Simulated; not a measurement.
**Single-point calculation of Ge**

- system: Ge (Pm-3m, 1 atom in the cell)
- method: DFT, r2SCAN, plane waves, PAW, no spin polarisation

The structure was made by a generator, so it may or may not be a known phase.

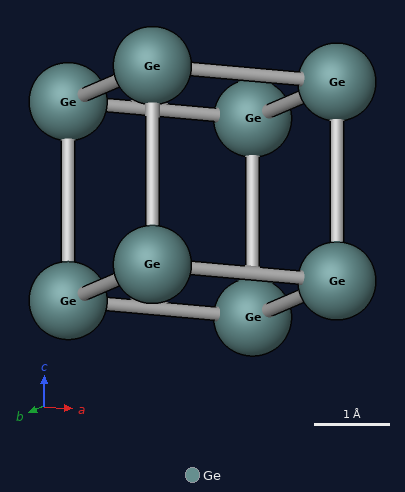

Figure 1. The input geometry (ball-and-stick view of the cell of the calculation, seen at an oblique angle).

**The input**
```yaml
crystal:
  lattice:
    - [2.7104744361, 0.0, 0.0]
    - [0.0, 2.7104744361, 0.0]
    - [0.0, 0.0, 2.7104744361]
  atoms:
    - { symbol: Ge, position: [0.0, 0.0, 0.0] }
basis:
  ecutwfc: 420
kpoints:
  mp_grid: { grid: [20, 20, 20] }
hamiltonian:
  xc: r2scan
scf:
  occupations: { method: gaussian, width: 0.1 }
  mixing: { preconditioner: none }
output:
  forces: true
  eigenvalues: true
  stress: true
```

Machine: 1 thread of Intel Xeon (Granite Rapids), 64 GiB of memory available, shared host.

Command:
```bash
dft run input.yaml --threads 1 --pin off --max-ram 2048MiB --backend cpu --events-out ev --progress --plain --runs-dir out
```

**What the program printed**
```
Warning: basis.ecutwfc = 420 eV is below the records' recommended 500 eV, and the density's cutoff is lower with it unless basis.ecutrho_ratio is high enough to keep the records' density cutoff: compare with a run at a higher cutoff
Engine: dft, x86_64-unknown-linux-gnu
Pseudopotentials: kind: paw
Pseudopotential: Ge, paw, valence charge 14, recommended cutoff 500 eV (meta_gga), Ge.paw
Functional definition: r2SCAN
  parameter k0 = 0.174
  parameter k1 = 0.065
  parameter a1 = 4.9479
  exchange = r2scan_x(k0 = k0, k1 = k1, a1 = a1)
  correlation = r2scan_c
Crystal: 1 atoms, lattice volume = 19.913 Å³
Basis set: ecut = 420 eV, 389 PW (Γ), exchange–correlation on 80×80×80 points (64 copies of the dense FFT grid, shifted against one another)
Bands: 11, of which v1, the nominal top of the filled ones, is band 7 counted from 1 (6 counted from 0)
Symmetry: 48 space group operations
Space group: Pm-3m (ITA 221), of the structure as read, at distance tolerance 2.7e-5 Å
k-points: 286 of 8000
Non-local potential: Ge, projectors of the file, l = 0: 2, l = 1: 2, l = 2: 3, l = 3: 1
PAW form: soft (Blöchl's): semilocal exchange-correlation on the pseudo side does not see the compensation charge
PAW frozen core: Ge, regenerated for the run's functional (the file was generated under x = pbe(κ = 0.804, μ = 0.2195149727645171), c = pbe(β = 0.06672455060314922))
PAW one-centre angular grid: Ge, 590 points (default); XC on 160 Gauss nodes
Initial density: superposition of atomic densities (neutral atoms: chi_scale 0, normalization atom), corrected by the library's trained network
Initial wavefunctions: pseudopotential atomic-orbital guess
Functional: x = r2scan, c = r2scan; τ floored in thin density (d = 2e-4 eV/Å³)
SCF iter   1: F=—  HF=-4302.531095 eV  |F-HF|=—  |Δ(HF+E_count)|=         —  Δρ=6.18e-3  dr2=2.40e-3  dr2_τ=6.72e-4  ethr=1.77e-3  ⟨swp⟩=5.2  Hψ=18290  notcnv=0
SCF iter   2: F=—  HF=-4302.539026 eV  |F-HF|=—  |Δ(HF+E_count)|=   7.93e-3  Δρ=1.34e-3  dr2=1.41e-4  dr2_τ=8.53e-6  ethr=1.72e-5  ⟨swp⟩=2.0  Hψ=8539  notcnv=0  defer=41
SCF iter   3: F=—  HF=-4302.539143 eV  |F-HF|=—  |Δ(HF+E_count)|=   1.17e-4  Δρ=8.42e-4  dr2=4.58e-5  dr2_τ=1.50e-6  ethr=1.01e-6  ⟨swp⟩=2.3  Hψ=5132  notcnv=0  defer=41
SCF iter   4: F=—  HF=-4302.539180 eV  |F-HF|=—  |Δ(HF+E_count)|=   3.74e-5  Δρ=3.92e-5  dr2=1.89e-7  dr2_τ=4.87e-9  ethr=3.27e-7  ⟨swp⟩=2.0  Hψ=3675  notcnv=0  defer=41
iter 5 did not close the SCF: its close was put off for the readings that it lacked (scf_convergence_deferred on its scf_iter line)
SCF iter   5: F=-4302.539181 eV  HF=-4302.539181 eV  |F-HF|=1.43e-8  |Δ(HF+E_count)|=   2.52e-7  Δρ=8.81e-6  dr2=1.12e-8  dr2_τ=1.64e-10  ethr=1.35e-9  ⟨swp⟩=2.0  Hψ=3679  notcnv=0  defer=41
SCF iter   6: F=-4302.539181 eV  HF=-4302.539181 eV  |F-HF|=3.27e-11  |Δ(HF+E_count)|=   1.64e-8  Δρ=4.11e-7  dr2=2.13e-11  dr2_τ=5.11e-13  ethr=7.99e-11  ⟨swp⟩=2.6  Hψ=10462  notcnv=0
SCF 1 converged in 6 iterations: F = -4302.539181 eV  dr2 = 2.13e-11
  greatest PAW one-centre occupation: 0.998 electrons in one spin orbital (limit 2), on the Ge atom at site 0 (counted from 0), in its partial waves of l = 2
SCF converged after 6 iterations
Free energy (F): -4302.539181 eV
Harris-Foulkes:  -4302.539181 eV  (|F-HF|=3.27e-11)
Internal energy: -4302.536911 eV  (E = F + TS)
E sigma→0 (E₀):  -4302.538046 eV
Entropy (-TS):   -0.002269 eV (-2.269 meV/atom)
Fermi energy:    9.843925 eV
--- Per-component energies (eV) ---
  E_band       = -134.990811
  E_kinetic    = 110.020269
  E_local      = -2224.889305  (includes V_loc(G=0)·N_el)
  E_nonlocal   = 417.581754
  E_hartree    = 973.576926
  E_xc         = -68.824831
  E_vxc        = -67.656310  (∫ρ·V_xc dr)
  E_paw        = -2031.722606  (= ΣΔE_a)
  E_vpaw       = -321.091307  (= ΣTr[D̂ρ^β])
  E_aug_tail   = 0.000297  (compensation charges beyond the density's cutoff)
  E_vtau       = 3.889828  (kinetic-family band-sum trace: ∫τ·v_τ [+ j·A + Jᵃ·Aᵃ] dr)
  E_ewald      = -1477.193650
  E_core_change = -1.085766  (= ΣΔE_core)
  E_smearing   = -0.002269  (= −TS)
  E_closure    = 0.000000  (closes the sum)
  Σ components = -4302.539181   (vs F -4302.539181, Δ=0.00e0)
--- Forces (eV/Å), atoms counted from 1 ---
  atom   1  Ge     0.00000000     0.00000000     0.00000000
  max |Σ_I F_I| component: 4.11e-33 eV/Å
--- Stress (GPa, compression-positive) ---
       -2.440392      -0.000000       0.000000
       -0.000000      -2.440392      -0.000000
        0.000000      -0.000000      -2.440392
  P = ⅓ Tr σ = -2.4404 GPa (-24.404 kbar)
--- Band table (eV; the first three rows and the last of 286) ---
  k-point 0: bands = ["-15.4548", "-15.4548", "-15.1913", "-15.1913", "-15.1913", "-3.4690", "16.8218", "16.8218", "16.8218", "20.3134", "20.3134"]
  k-point 1: bands = ["-15.4544", "-15.4498", "-15.1930", "-15.1930", "-15.1912", "-3.4176", "15.9702", "16.8714", "16.8714", "20.3586", "21.0272"]
  k-point 2: bands = ["-15.4534", "-15.4353", "-15.1979", "-15.1979", "-15.1908", "-3.2635", "14.3682", "17.0190", "17.0190", "20.4941", "22.0168"]
  k-point 285: bands = ["-15.3438", "-15.3438", "-15.3438", "-15.1104", "-15.1104", "9.6128", "10.1238", "10.1238", "10.1238", "17.1876", "17.1876"]
```

**Key numbers**

```csv
quantity,value
outcome,converged
space group (tolerance 0.01 Å),Pm-3m (221)
electrons treated,14
free energy,−4302.5392 eV
Fermi energy,9.844 eV
gap on the k-point mesh,none (metallic)
pressure,−2.44 GPa
largest force (length of the vector),under 0.001 eV/Å
wall time,3.5 s
peak memory,0.39 GiB
```

**Remarks**

Settings chosen away from the usual ones: hamiltonian.xc set to r2scan (from pbe); scf.mixing.preconditioner set to none. These settings are looser than, or depart from, a standard set-up, so the numbers are not reference values for this system. Warnings of the run: the cutoff is below the recommended one.
